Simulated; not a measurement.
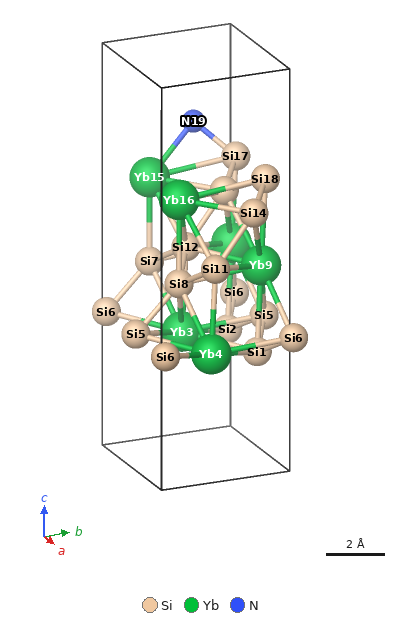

Fig. 1: The structure as given in the input (ball-and-stick view of the cell of the calculation, with the vacuum cut short, seen slightly off an axis; atoms are numbered from 1 in the order of the input). An atom can appear more than once, as a periodic image.

Run report: Yb6Si12N, geometry relaxation (part 1 of 3)

Yb6Si12N (slab, 19 atoms in the cell), computed with DFT PBEsol, scalar-relativistic, plane waves, PAW, no spin polarisation.

The input holds or restrains some coordinates. Forces given for the steps count only the free coordinates. It belongs to a series of runs on one base structure; here: N put at a hollow Si-Si-Yb site. Figures and captions count atoms from 1; the log counts them from 0 in places.

## Output
```
Engine: dft, x86_64-unknown-linux-gnu
Pseudopotentials: kind: paw
Pseudopotential: Si, paw, valence charge 4, recommended cutoff 420 eV (normal), Si.paw
Pseudopotential: Yb, paw, valence charge 24, recommended cutoff 420 eV (normal), Yb.paw
Pseudopotential: N, paw, valence charge 5, recommended cutoff 420 eV (normal), N.paw
Functional definition: PBEsol
  exchange = pbesol_x
  correlation = pbesol_c
Crystal: 19 atoms, lattice volume = 1030.751 Å³
Basis set: ecut = 420 eV, 20177 PW (Γ), exchange–correlation on 108×80×360 points (8 copies of the dense FFT grid, shifted against one another)
Bands: 119, of which v1, the nominal top of the filled ones, is band 99 counted from 1 (98 counted from 0)
Symmetry: 1 space group operations
Space group: P1 (ITA 1), of the structure as read, at distance tolerance 1.0e-4 Å
k-points: 14 of 24 (time reversal used)
Non-local potential: Si, projectors of the file, l = 0: 2, l = 1: 2, l = 2: 2
Non-local potential: Yb, projectors of the file, l = 0: 3, l = 1: 2, l = 2: 2, l = 3: 3
Non-local potential: N, projectors of the file, l = 0: 2, l = 1: 2, l = 2: 1
PAW form: soft (Blöchl's): semilocal exchange-correlation on the pseudo side does not see the compensation charge
PAW frozen core: Si, regenerated for the run's functional, and the local potential with it (the file was generated under x = pbe(κ = 0.804, μ = 0.2195149727645171), c = pbe(β = 0.06672455060314922))
PAW frozen core: Yb, regenerated for the run's functional, and the local potential with it (the file was generated under x = pbe(κ = 0.804, μ = 0.2195149727645171), c = pbe(β = 0.06672455060314922))
PAW frozen core: N, regenerated for the run's functional, and the local potential with it (the file was generated under x = pbe(κ = 0.804, μ = 0.2195149727645171), c = pbe(β = 0.06672455060314922))
PAW one-centre angular grid: Si, 110 points (default); XC on 64 Gauss nodes
PAW one-centre angular grid: Yb, 590 points (default); XC on 64 Gauss nodes
PAW one-centre angular grid: N, 110 points (default); XC on 64 Gauss nodes
Initial density: superposition of atomic densities (neutral atoms: chi_scale 0, normalization atom), corrected by the library's trained network
Initial wavefunctions: pseudopotential atomic-orbital guess
Functional: x = pbesol(κ = 0.804, μ = 0.12345679012345678), c = pbesol(β = 0.046)
SCF iter   1: F=—  HF=-89899.409384 eV  |F-HF|=—  |Δ(HF+E_count)|=         —  Δρ=1.09e-2  dr2=2.06e0  ethr=1.77e-3  p=-0.291 e·Å  D=-5.11e-2 V/Å  ΔV_dip=1.28 eV  dr2_dipole=8.54e-3  V_vac-E_F(+/−)=5.36/4.08 eV  ⟨swp⟩=8.4  Hψ=8756  notcnv=0  defer=6
efield: sawtooth ramp at fractional position 0.9667 (placed from the atoms, in the widest stretch of the axis that holds none; the zero of the levels goes with the place), width 0.0400; the density the first Hamiltonian is built on has a dipole p = -0.291 e·Å; the dipole correction subtracts the counter field D = -5.11e-2 V/Å, which shifts the + side's vacuum level by +1.28 eV against the − side's; the planar-averaged density in the ramp window peaks in size at 1.0e-6 e/Å³
preconditioner: auto → LDOS  [metal: Δε(μ)=0.041 eV  Ē_g=8.725 eV  σ=0.100 eV  W_gap=0.23  n_scr=152 (ndim 8)  ℏωp=15.7 eV  f_vac=0.609  D(μ)=8.84/eV (n_scr^D=34)  β→1.0]
SCF iter   2: F=—  HF=-89900.995207 eV  |F-HF|=—  |Δ(HF+E_count)|=    1.59e0  Δρ=1.25e-1  dr2=1.87e2  ethr=1.05e-3  p=-0.324 e·Å  D=-5.69e-2 V/Å  ΔV_dip=1.42 eV  dr2_dipole=4.96e-7  V_vac-E_F(+/−)=4.83/3.41 eV  ⟨swp⟩=3.5  Hψ=3243  notcnv=0  defer=162  recentre
SCF iter   3: F=—  HF=-89899.351597 eV  |F-HF|=—  |Δ(HF+E_count)|=    1.64e0  Δρ=8.12e-3  dr2=1.22e0  ethr=1.05e-3  p=-0.297 e·Å  D=-5.21e-2 V/Å  ΔV_dip=1.30 eV  dr2_dipole=7.46e-3  V_vac-E_F(+/−)=5.35/4.05 eV  ⟨swp⟩=3.0  Hψ=2779  notcnv=0  defer=56
SCF iter   4: F=—  HF=-89899.302948 eV  |F-HF|=—  |Δ(HF+E_count)|=   4.86e-2  Δρ=6.31e-3  dr2=5.53e-1  ethr=6.18e-4  p=-0.305 e·Å  D=-5.35e-2 V/Å  ΔV_dip=1.34 eV  dr2_dipole=1.07e-5  V_vac-E_F(+/−)=5.33/4.00 eV  ⟨swp⟩=1.5  Hψ=1544  notcnv=0  defer=58
SCF iter   5: F=—  HF=-89899.265452 eV  |F-HF|=—  |Δ(HF+E_count)|=   3.75e-2  Δρ=3.61e-3  dr2=1.48e-1  ethr=2.80e-4  p=-0.313 e·Å  D=-5.50e-2 V/Å  ΔV_dip=1.37 eV  dr2_dipole=3.12e-4  V_vac-E_F(+/−)=5.32/3.94 eV  ⟨swp⟩=1.6  Hψ=1547  notcnv=0  defer=58
SCF iter   6: F=—  HF=-89899.262429 eV  |F-HF|=—  |Δ(HF+E_count)|=   3.02e-3  Δρ=2.81e-3  dr2=9.17e-2  ethr=7.49e-5  p=-0.315 e·Å  D=-5.52e-2 V/Å  ΔV_dip=1.38 eV  dr2_dipole=1.22e-3  V_vac-E_F(+/−)=5.32/3.94 eV  ⟨swp⟩=1.0  Hψ=1531  notcnv=0  defer=58
SCF iter   7: F=—  HF=-89899.265408 eV  |F-HF|=—  |Δ(HF+E_count)|=   2.98e-3  Δρ=2.76e-3  dr2=9.83e-2  ethr=4.66e-5  p=-0.310 e·Å  D=-5.45e-2 V/Å  ΔV_dip=1.36 eV  dr2_dipole=1.06e-3  V_vac-E_F(+/−)=5.34/3.98 eV  ⟨swp⟩=1.0  Hψ=1531  notcnv=0  defer=58
SCF iter   8: F=—  HF=-89899.261473 eV  |F-HF|=—  |Δ(HF+E_count)|=   3.94e-3  Δρ=2.07e-3  dr2=6.07e-2  ethr=4.66e-5  p=-0.311 e·Å  D=-5.47e-2 V/Å  ΔV_dip=1.37 eV  dr2_dipole=4.48e-5  V_vac-E_F(+/−)=5.33/3.96 eV  ⟨swp⟩=1.0  Hψ=1560  notcnv=0  defer=63
SCF iter   9: F=—  HF=-89899.260784 eV  |F-HF|=—  |Δ(HF+E_count)|=   6.89e-4  Δρ=1.94e-3  dr2=4.75e-2  ethr=3.08e-5  p=-0.313 e·Å  D=-5.49e-2 V/Å  ΔV_dip=1.37 eV  dr2_dipole=3.78e-4  V_vac-E_F(+/−)=5.32/3.95 eV  ⟨swp⟩=1.0  Hψ=1860  notcnv=0  defer=129
SCF iter  10: F=—  HF=-89899.259398 eV  |F-HF|=—  |Δ(HF+E_count)|=   1.39e-3  Δρ=1.48e-3  dr2=2.89e-2  ethr=2.41e-5  p=-0.313 e·Å  D=-5.49e-2 V/Å  ΔV_dip=1.37 eV  dr2_dipole=2.37e-4  V_vac-E_F(+/−)=5.31/3.94 eV  ⟨swp⟩=1.0  Hψ=1501  notcnv=0  defer=129
SCF iter  11: F=—  HF=-89899.258137 eV  |F-HF|=—  |Δ(HF+E_count)|=   1.26e-3  Δρ=5.03e-4  dr2=5.44e-3  ethr=1.47e-5  p=-0.311 e·Å  D=-5.46e-2 V/Å  ΔV_dip=1.36 eV  dr2_dipole=3.66e-4  V_vac-E_F(+/−)=5.32/3.96 eV  ⟨swp⟩=1.1  Hψ=1533  notcnv=0  defer=135
SCF iter  12: F=—  HF=-89899.258059 eV  |F-HF|=—  |Δ(HF+E_count)|=   7.81e-5  Δρ=4.79e-4  dr2=5.28e-3  ethr=2.76e-6  p=-0.311 e·Å  D=-5.46e-2 V/Å  ΔV_dip=1.36 eV  dr2_dipole=5.69e-4  V_vac-E_F(+/−)=5.32/3.96 eV  ⟨swp⟩=1.7  Hψ=1913  notcnv=0  defer=135
SCF iter  13: F=—  HF=-89899.257866 eV  |F-HF|=—  |Δ(HF+E_count)|=   1.93e-4  Δρ=2.06e-4  dr2=1.03e-3  ethr=2.68e-6  p=-0.311 e·Å  D=-5.47e-2 V/Å  ΔV_dip=1.37 eV  dr2_dipole=1.16e-4  V_vac-E_F(+/−)=5.32/3.95 eV  ⟨swp⟩=1.0  Hψ=1501  notcnv=0  defer=135
SCF iter  14: F=—  HF=-89899.257837 eV  |F-HF|=—  |Δ(HF+E_count)|=   2.84e-5  Δρ=1.47e-4  dr2=2.98e-4  ethr=5.22e-7  p=-0.312 e·Å  D=-5.48e-2 V/Å  ΔV_dip=1.37 eV  dr2_dipole=3.53e-6  V_vac-E_F(+/−)=5.32/3.95 eV  ⟨swp⟩=2.1  Hψ=2131  notcnv=0  defer=135
SCF iter  15: F=—  HF=-89899.257852 eV  |F-HF|=—  |Δ(HF+E_count)|=   1.46e-5  Δρ=8.37e-5  dr2=9.44e-5  ethr=1.51e-7  p=-0.312 e·Å  D=-5.48e-2 V/Å  ΔV_dip=1.37 eV  dr2_dipole=4.29e-6  V_vac-E_F(+/−)=5.32/3.95 eV  ⟨swp⟩=1.1  Hψ=1502  notcnv=0  defer=135
SCF iter  16: F=—  HF=-89899.257874 eV  |F-HF|=—  |Δ(HF+E_count)|=   2.19e-5  Δρ=6.06e-5  dr2=5.52e-5  ethr=4.79e-8  p=-0.312 e·Å  D=-5.47e-2 V/Å  ΔV_dip=1.37 eV  dr2_dipole=6.00e-7  V_vac-E_F(+/−)=5.32/3.95 eV  ⟨swp⟩=1.7  Hψ=1798  notcnv=0  defer=135
SCF iter  17: F=-89899.257872 eV  HF=-89899.257874 eV  |F-HF|=2.89e-6  |Δ(HF+E_count)|=   8.40e-7  Δρ=2.36e-5  dr2=7.27e-6  ethr=1.14e-8  p=-0.312 e·Å  D=-5.47e-2 V/Å  ΔV_dip=1.37 eV  dr2_dipole=1.46e-7  V_vac-E_F(+/−)=5.32/3.95 eV  ⟨swp⟩=25.8  Hψ=19589  notcnv=0
SCF 1 converged in 17 iterations: F = -89899.257872 eV  dr2 = 7.27e-6
  Residual-converged pass: ⟨swp⟩=1.0  Hψ=1722  notcnv=0  max |occ|·‖R‖ = 7.0e-9 eV (tolerance 1.0e-8 eV)  dr2=7.27e-6  dr2_onsite=1.98e-6  max |Δocc| = 1.2e-11
  greatest PAW one-centre occupation: 0.997 electrons in one spin orbital (limit 2), on the Yb atom at site 14 (counted from 0), in its partial waves of l = 0
relax step   1: F+E_penalty+E_count = -89899.25787158 eV  Δ(F+E_penalty+E_count) = +0.000e0 eV  max|allowed force component| = 4.073e0 eV/Å  Δτ_max = 0.0000 Å  (17 SCF iters, dr2 threshold 2.25e-5 eV, accepted)
Initial density: handed on by an earlier stage of this run
Initial wavefunctions: those handed on with the density
iter 1 solved again at ethr=3.60e-4 eV; its pass at ethr=3.10e-3 eV (dr2=7.09e-1 eV) is discarded
SCF iter   1: F=—  HF=-89900.284103 eV  |F-HF|=—  |Δ(HF+E_count)|=         —  Δρ=7.83e-3  dr2=8.06e-1  ethr=3.60e-4  p=-0.312 e·Å  D=-5.47e-2 V/Å  ΔV_dip=1.37 eV  dr2_dipole=2.52e-2  V_vac-E_F(+/−)=5.33/3.96 eV  ⟨swp⟩=2.0  Hψ=5631  notcnv=0  defer=163
efield: sawtooth ramp at fractional position 0.9667 (handed on by an earlier solve), width 0.0400; the density the first Hamiltonian is built on has a dipole p = -0.312 e·Å; the dipole correction subtracts the counter field D = -5.47e-2 V/Å, which shifts the + side's vacuum level by +1.37 eV against the − side's; the planar-averaged density in the ramp window peaks in size at 1.1e-7 e/Å³
eigensolver tolerance schedule calibrated: the retry pair's looser diagonalisation under-reported the residual by θ = 0.12 (0.13/decade); ethr = c·dr2/N_el runs at the constant in force after the calibration composes with the one it found (an armed cap, an earlier calibration), c = 6.0e-2
preconditioner: auto → LDOS  [metal: Δε(μ)=0.061 eV  Ē_g=8.681 eV  σ=0.100 eV  W_gap=0.33  n_scr=152 (ndim 8)  ℏωp=15.7 eV  f_vac=0.610  D(μ)=10.05/eV (n_scr^D=48)  β→1.0]
SCF iter   2: F=—  HF=-89900.161426 eV  |F-HF|=—  |Δ(HF+E_count)|=   1.23e-1  Δρ=4.31e-3  dr2=1.52e-1  ethr=2.44e-4  p=-0.237 e·Å  D=-4.16e-2 V/Å  ΔV_dip=1.04 eV  dr2_dipole=4.60e-4  V_vac-E_F(+/−)=4.98/3.94 eV  ⟨swp⟩=2.9  Hψ=3081  notcnv=0  defer=163
SCF iter   3: F=—  HF=-89900.176431 eV  |F-HF|=—  |Δ(HF+E_count)|=   1.50e-2  Δρ=4.70e-3  dr2=2.15e-1  ethr=4.59e-5  p=-0.253 e·Å  D=-4.44e-2 V/Å  ΔV_dip=1.11 eV  dr2_dipole=5.81e-3  V_vac-E_F(+/−)=5.08/3.98 eV  ⟨swp⟩=2.0  Hψ=2948  notcnv=0  defer=163
SCF iter   4: F=—  HF=-89900.156003 eV  |F-HF|=—  |Δ(HF+E_count)|=   2.04e-2  Δρ=1.02e-3  dr2=1.38e-2  ethr=4.59e-5  p=-0.253 e·Å  D=-4.44e-2 V/Å  ΔV_dip=1.11 eV  dr2_dipole=9.19e-4  V_vac-E_F(+/−)=5.06/3.95 eV  ⟨swp⟩=2.0  Hψ=2497  notcnv=0  defer=163
SCF iter   5: F=—  HF=-89900.155303 eV  |F-HF|=—  |Δ(HF+E_count)|=   7.00e-4  Δρ=8.65e-4  dr2=8.68e-3  ethr=4.18e-6  p=-0.252 e·Å  D=-4.43e-2 V/Å  ΔV_dip=1.11 eV  dr2_dipole=2.81e-4  V_vac-E_F(+/−)=5.05/3.95 eV  ⟨swp⟩=2.0  Hψ=2683  notcnv=0  defer=163
SCF iter   6: F=—  HF=-89900.154784 eV  |F-HF|=—  |Δ(HF+E_count)|=   5.18e-4  Δρ=2.69e-4  dr2=8.73e-4  ethr=2.63e-6  p=-0.251 e·Å  D=-4.41e-2 V/Å  ΔV_dip=1.10 eV  dr2_dipole=4.54e-6  V_vac-E_F(+/−)=5.05/3.95 eV  ⟨swp⟩=1.3  Hψ=1507  notcnv=0  defer=163
SCF iter   7: F=—  HF=-89900.154944 eV  |F-HF|=—  |Δ(HF+E_count)|=   1.60e-4  Δρ=3.09e-4  dr2=1.36e-3  ethr=2.64e-7  p=-0.251 e·Å  D=-4.41e-2 V/Å  ΔV_dip=1.10 eV  dr2_dipole=1.11e-4  V_vac-E_F(+/−)=5.05/3.95 eV  ⟨swp⟩=2.0  Hψ=2845  notcnv=0  defer=163
SCF iter   8: F=—  HF=-89900.154939 eV  |F-HF|=—  |Δ(HF+E_count)|=   5.02e-6  Δρ=1.38e-4  dr2=2.88e-4  ethr=2.64e-7  p=-0.251 e·Å  D=-4.41e-2 V/Å  ΔV_dip=1.10 eV  dr2_dipole=2.45e-5  V_vac-E_F(+/−)=5.05/3.95 eV  ⟨swp⟩=1.0  Hψ=1503  notcnv=0  defer=163
SCF iter   9: F=-89900.154906 eV  HF=-89900.154934 eV  |F-HF|=2.81e-5  |Δ(HF+E_count)|=   4.74e-6  Δρ=4.30e-5  dr2=3.25e-5  ethr=3.03e-8  p=-0.251 e·Å  D=-4.41e-2 V/Å  ΔV_dip=1.10 eV  dr2_dipole=3.47e-6  V_vac-E_F(+/−)=5.05/3.95 eV  ⟨swp⟩=26.6  Hψ=22664  notcnv=0
SCF 2 converged in 9 iterations: F = -89900.154906 eV  dr2 = 3.25e-5
relax step   2: F+E_penalty+E_count = -89900.15490609 eV  Δ(F+E_penalty+E_count) = -8.970e-1 eV  max|allowed force component| = 3.198e0 eV/Å  Δτ_max = 0.1948 Å  (9 SCF iters, dr2 threshold 1.00e-4 eV, accepted)
[... from here on the SCF iterations and repeated set-up lines of each step are left out, up to the last step ...]
SCF 3 converged in 8 iterations: F = -89900.824548 eV  dr2 = 3.86e-5
relax step   3: F+E_penalty+E_count = -89900.82454772 eV  Δ(F+E_penalty+E_count) = -6.696e-1 eV  max|allowed force component| = 1.617e0 eV/Å  Δτ_max = 0.1948 Å  (8 SCF iters, dr2 threshold 1.00e-4 eV, accepted)
SCF 4 converged in 9 iterations: F = -89901.063339 eV  dr2 = 3.75e-5
relax step   4: F+E_penalty+E_count = -89901.06333865 eV  Δ(F+E_penalty+E_count) = -2.388e-1 eV  max|allowed force component| = 1.009e0 eV/Å  Δτ_max = 0.1930 Å  (9 SCF iters, dr2 threshold 1.00e-4 eV, accepted)
SCF 5 converged in 8 iterations: F = -89901.157167 eV  dr2 = 4.54e-5
relax step   5: F+E_penalty+E_count = -89901.15716744 eV  Δ(F+E_penalty+E_count) = -9.383e-2 eV  max|allowed force component| = 4.582e-1 eV/Å  Δτ_max = 0.2000 Å  (8 SCF iters, dr2 threshold 1.00e-4 eV, accepted)
SCF 6 converged in 10 iterations: F = -89901.182815 eV  dr2 = 3.78e-5
relax step   6: F+E_penalty+E_count = -89901.18281547 eV  Δ(F+E_penalty+E_count) = -2.565e-2 eV  max|allowed force component| = 2.177e-1 eV/Å  Δτ_max = 0.1310 Å  (10 SCF iters, dr2 threshold 4.33e-5 eV, accepted)
SCF 7 converged in 11 iterations: F = -89901.191378 eV  dr2 = 4.73e-6
relax step   7: F+E_penalty+E_count = -89901.19137774 eV  Δ(F+E_penalty+E_count) = -8.562e-3 eV  max|allowed force component| = 6.885e-2 eV/Å  Δτ_max = 0.0485 Å  (11 SCF iters, dr2 threshold 9.77e-6 eV, accepted)
SCF 8 converged in 13 iterations: F = -89901.192385 eV  dr2 = 1.64e-8
relax step   8: F+E_penalty+E_count = -89901.19238527 eV  Δ(F+E_penalty+E_count) = -1.008e-3 eV  max|allowed force component| = 4.375e-2 eV/Å  Δτ_max = 0.0222 Å  (13 SCF iters, accepted)
SCF iter   1: F=—  HF=-89901.193404 eV  |F-HF|=—  |Δ(HF+E_count)|=         —  Δρ=2.56e-4  dr2=7.40e-4  ethr=4.24e-6  p=-0.119 e·Å  D=-2.08e-2 V/Å  ΔV_dip=0.52 eV  dr2_dipole=4.57e-6  V_vac-E_F(+/−)=4.45/3.93 eV  ⟨swp⟩=2.4  Hψ=3192  notcnv=0  defer=172
efield: sawtooth ramp at fractional position 0.9667 (handed on by an earlier solve), width 0.0400; the density the first Hamiltonian is built on has a dipole p = -0.119 e·Å; the dipole correction subtracts the counter field D = -2.08e-2 V/Å, which shifts the + side's vacuum level by +0.52 eV against the − side's; the planar-averaged density in the ramp window peaks in size at 5.9e-8 e/Å³
preconditioner: auto → LDOS  [metal: Δε(μ)=0.038 eV  Ē_g=8.719 eV  σ=0.100 eV  W_gap=0.21  n_scr=152 (ndim 8)  ℏωp=15.7 eV  f_vac=0.613  D(μ)=10.18/eV (n_scr^D=48)  β→1.0]
SCF iter   2: F=—  HF=-89901.193378 eV  |F-HF|=—  |Δ(HF+E_count)|=   2.56e-5  Δρ=3.89e-4  dr2=1.55e-3  ethr=3.76e-7  p=-0.119 e·Å  D=-2.08e-2 V/Å  ΔV_dip=0.52 eV  dr2_dipole=1.20e-5  V_vac-E_F(+/−)=4.45/3.93 eV  ⟨swp⟩=2.9  Hψ=3483  notcnv=0  defer=172
SCF iter   3: F=—  HF=-89901.193294 eV  |F-HF|=—  |Δ(HF+E_count)|=   8.40e-5  Δρ=4.25e-4  dr2=2.00e-3  ethr=3.76e-7  p=-0.118 e·Å  D=-2.08e-2 V/Å  ΔV_dip=0.52 eV  dr2_dipole=1.27e-5  V_vac-E_F(+/−)=4.45/3.93 eV  ⟨swp⟩=2.0  Hψ=2835  notcnv=0  defer=172
SCF iter   4: F=—  HF=-89901.193222 eV  |F-HF|=—  |Δ(HF+E_count)|=   7.28e-5  Δρ=1.67e-4  dr2=3.28e-4  ethr=3.76e-7  p=-0.118 e·Å  D=-2.08e-2 V/Å  ΔV_dip=0.52 eV  dr2_dipole=3.24e-6  V_vac-E_F(+/−)=4.45/3.93 eV  ⟨swp⟩=1.6  Hψ=1512  notcnv=0  defer=172
SCF iter   5: F=—  HF=-89901.193211 eV  |F-HF|=—  |Δ(HF+E_count)|=   1.01e-5  Δρ=1.08e-4  dr2=1.27e-4  ethr=1.67e-7  p=-0.118 e·Å  D=-2.08e-2 V/Å  ΔV_dip=0.52 eV  dr2_dipole=1.09e-7  V_vac-E_F(+/−)=4.45/3.93 eV  ⟨swp⟩=1.0  Hψ=1494  notcnv=0  defer=172
SCF iter   6: F=—  HF=-89901.193207 eV  |F-HF|=—  |Δ(HF+E_count)|=   4.13e-6  Δρ=3.63e-5  dr2=1.60e-5  ethr=6.43e-8  p=-0.118 e·Å  D=-2.08e-2 V/Å  ΔV_dip=0.52 eV  dr2_dipole=6.44e-8  V_vac-E_F(+/−)=4.45/3.93 eV  ⟨swp⟩=2.2  Hψ=2132  notcnv=0  defer=172
SCF iter   7: F=—  HF=-89901.193025 eV  |F-HF|=—  |Δ(HF+E_count)|=   1.82e-4  Δρ=6.13e-6  dr2=4.46e-7  ethr=8.12e-9  p=-0.118 e·Å  D=-2.08e-2 V/Å  ΔV_dip=0.52 eV  dr2_dipole=5.53e-9  V_vac-E_F(+/−)=4.45/3.93 eV  ⟨swp⟩=1.8  Hψ=2260  notcnv=0  defer=172
SCF iter   8: F=—  HF=-89901.193026 eV  |F-HF|=—  |Δ(HF+E_count)|=   5.69e-7  Δρ=9.95e-6  dr2=1.17e-6  ethr=2.27e-10  p=-0.118 e·Å  D=-2.08e-2 V/Å  ΔV_dip=0.52 eV  dr2_dipole=3.35e-8  V_vac-E_F(+/−)=4.45/3.93 eV  ⟨swp⟩=2.0  Hψ=2862  notcnv=0  defer=172
SCF iter   9: F=—  HF=-89901.193026 eV  |F-HF|=—  |Δ(HF+E_count)|=   1.18e-7  Δρ=6.44e-6  dr2=5.14e-7  ethr=2.27e-10  p=-0.118 e·Å  D=-2.08e-2 V/Å  ΔV_dip=0.52 eV  dr2_dipole=1.18e-8  V_vac-E_F(+/−)=4.45/3.93 eV  ⟨swp⟩=1.6  Hψ=1690  notcnv=0  defer=172
SCF iter  10: F=—  HF=-89901.193026 eV  |F-HF|=—  |Δ(HF+E_count)|=   1.09e-8  Δρ=5.48e-6  dr2=3.73e-7  ethr=2.27e-10  p=-0.118 e·Å  D=-2.08e-2 V/Å  ΔV_dip=0.52 eV  dr2_dipole=2.72e-9  V_vac-E_F(+/−)=4.45/3.93 eV  ⟨swp⟩=1.0  Hψ=1494  notcnv=0  defer=172
SCF iter  11: F=-89901.193026 eV  HF=-89901.193026 eV  |F-HF|=4.61e-9  |Δ(HF+E_count)|=   2.32e-8  Δρ=2.06e-6  dr2=5.87e-8  ethr=5.08e-11  p=-0.118 e·Å  D=-2.08e-2 V/Å  ΔV_dip=0.52 eV  dr2_dipole=6.48e-10  V_vac-E_F(+/−)=4.45/3.93 eV  ⟨swp⟩=18.4  Hψ=15665  notcnv=0
SCF 9 converged in 11 iterations: F = -89901.193026 eV  dr2 = 5.87e-8
relax step   9: F+E_penalty+E_count = -89901.19302604 eV  Δ(F+E_penalty+E_count) = -6.408e-4 eV  max|allowed force component| = 9.219e-3 eV/Å  Δτ_max = 0.0115 Å  (11 SCF iters, accepted)
```

Timing: a run of the PBEsol relaxation behind this (19 atoms in its input) took 10 min on 4 threads of AMD EPYC 7B13 (Zen 3), with a peak memory of 3.3 GiB. Launch command: `dft run input.yaml --threads 4 --pin off --max-ram 10240MiB --backend cpu --events-out ev --progress --plain --runs-dir out`. The host was shared with other jobs. The program was a development build.
